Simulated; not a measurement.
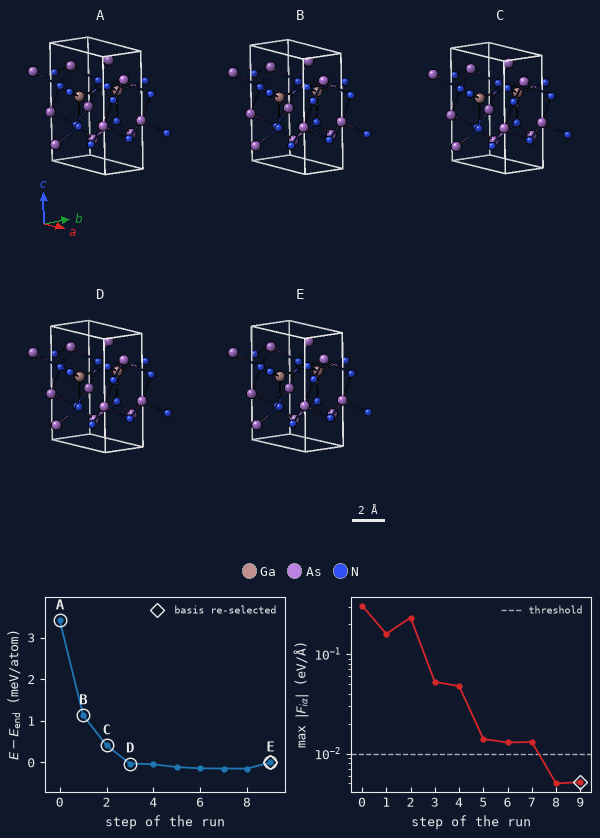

Frames of a relaxation of a crystal of GaAs3N4 (built on the MgZn3S4-6 type type), marked on the history of the run. The picture is a ball-and-stick view of the cell of the calculation, seen from a free direction.

Method: DFT, r2SCAN+rVV10, plane waves, PAW. Set-up: plane-wave cutoff 500 eV; k-point mesh 4 × 8 × 4; occupations fermi dirac; smearing width 0.03 eV; no spin polarisation; cell and atoms relaxed; force threshold 0.01 eV/Å; at most 120 steps.

What happens along the run?

Over 8 accepted moves (9 points after the start) the energy falls by 3.4 meV per atom. Largest force component: 0.31 eV/Å at the start, 0.0052 eV/Å at the end. Pressure: −1.02 GPa at the start and 0.00 GPa at the end. The SCF was repeated once at an unchanged geometry on a basis and grid sized afresh for the cell, which shifted the energy by 0.1 meV per atom at most. The atom that moves furthest relative to the cell is an As atom (0.13 Å along [−2 0 1]). By element the largest moves are As 0.13 Å, N 0.10 Å, Ga 0.05 Å. Cell: a 5.577 → 5.602 Å (+0.4 %), b 2.995 → 2.987 Å (−0.3 %), c 7.562 → 7.300 Å (−3.5 %), β 91.8° → 89.4°. Volume −3.3 %. Near-neighbour distances that change, for instance: Ga–N 2.041 → 2.065 Å, As–N 2.124 → 2.101 Å, As–N 1.885 → 1.870 Å, Ga–N 1.987 → 1.976 Å. The space group stays Pm (No. 6). Energy changes below include the shifts from bases selected anew. From step 0 to 1: As atoms move most (0.06 Å), volume −2.3 %, energy −2.3 meV per atom. From step 1 to 2: an As atom moves most (0.05 Å), volume −2.1 %, energy −0.7 meV per atom. From step 2 to 3: an N atom moves most (0.02 Å), volume +0.9 %, energy −0.4 meV per atom. From step 3 to 9: an As atom moves most (0.04 Å), volume +0.2 %, energy +0.0 meV per atom.

| step | E − E(0), meV/atom | largest force component, eV/Å | pressure, GPa | volume, Å³/atom | note |
| --- | --- | --- | --- | --- | --- |
| 0 | 0.00 | 0.3067 | -1.02 | 15.780 |  |
| 1 | -2.28 | 0.1595 | -0.57 | 15.421 |  |
| 2 | -3.00 | 0.2329 | 0.44 | 15.099 |  |
| 3 | -3.44 | 0.0523 | 0.11 | 15.232 |  |
| 4 | -3.46 | 0.0477 | 0.05 | 15.241 |  |
| 5 | -3.52 | 0.0140 | 0.01 | 15.274 |  |
| 6 | -3.55 | 0.0129 | -0.01 | 15.264 |  |
| 7 | -3.56 | 0.0131 | 0.00 | 15.265 |  |
| 8 | -3.56 | 0.0050 | 0.00 | 15.265 |  |
| 9 | -3.41 | 0.0052 | 0.00 | 15.265 | same geometry, new basis |

Run time: the r2SCAN+rVV10 relaxation behind this (8 atoms in its input) took 3.6 min on 4 threads of Arm Neoverse V1, with a peak memory of 0.92 GiB. Launch command: `dft run input.yaml --threads 4 --pin off --max-ram 4608MiB --backend cpu --events-out ev --progress --plain --runs-dir out`. The host was shared, so the time is rough. The program was a development build.
